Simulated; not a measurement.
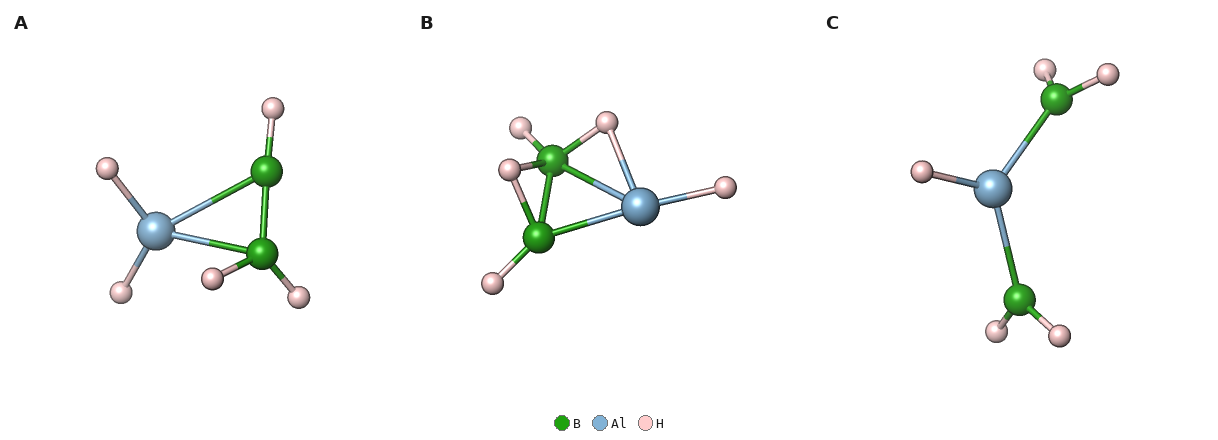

3 stationary structures of one formula. Geometries: PBE0-D4/def2-TZVP. Electronic energies: B3LYP-D4/def2-TZVPP, without zero-point energy. No frequency run is at hand to confirm each as a minimum. Each is one conformer, not always the lowest.

Question: Rank them by energy, lowest first.

Answer: B is lowest (C1); A lies 0.377 eV above it (C1), C lies 1.045 eV above it (C2v).

Time and hardware: 3 timed runs behind this (B3LYP-D4/def2-TZVPP; inputs of 8 atoms) took 1.6 to 1.8 s of wall time each, on 2 threads of Arm Neoverse V2. The hosts were shared, and the program was a development build.
